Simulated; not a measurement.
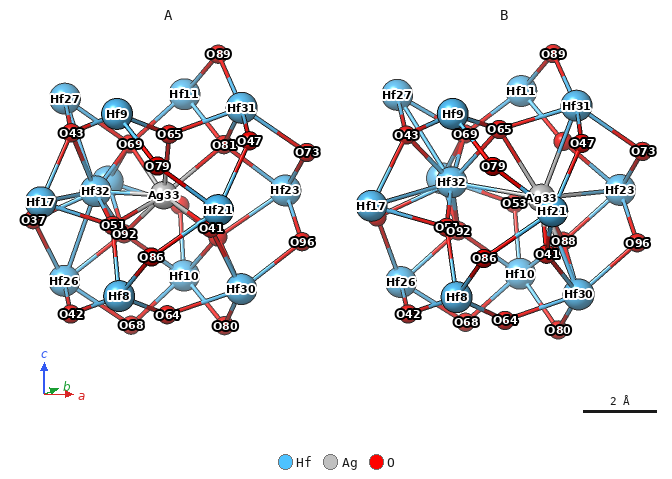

Two geometries of a defect cell of composition Hf$_{32}$AgO$_{64}$, drawn at one scale. One is the start of a relaxation, the other its converged end. Style: ball-and-stick. Shown: the atoms within 4.2 Å of the atom that moves most (axes of the cell of the calculation (origin shifted)), slightly off an axis.

Theory: DFT, PBEsol, PAW, plane waves. Set-up: plane-wave cutoff 420 eV; k-point mesh 1 × 1 × 1; mesh shifted by (0.25, 0.25, 0.25); collinear spin; atoms relaxed in a fixed cell; force threshold 0.03 eV/Å; at most 80 steps.

### Which of the two is the end point?

Structure B is the relaxed one. After 14 geometry steps the energy has fallen by 12.521 eV per cell of the calculation. Largest force component: 22 eV/Å at the start, 0.012 eV/Å at the end. The atom that moves furthest is the Ag atom (1.32 Å roughly along +a). Largest moves by element: Ag 1.32 Å, O 0.87 Å, Hf 0.67 Å. The cell doesn't change. Among the contacts that change: Ag–O 2.106 → 3.479 Å, Ag–O 2.224 → 3.362 Å, Ag–Hf 3.803 → 2.913 Å, Ag–O 1.979 → 2.854 Å. New bonds form, among them: Hf–O (3.07 → 2.31 Å). Bonds break, among them: Ag–O (1.98 → 2.85 Å), Ag–O (2.11 → 3.48 Å). Bond angles that change, for instance: O–Ag–O 91.6° → 160.0°, Hf–Ag–O 98.3° → 56.0°, Hf–Ag–O 128.1° → 87.5°. Cost: 40 s on 1 × NVIDIA GB300 Max-Q with 8 threads of Arm Neoverse-V2, peak memory 2.5 GiB.
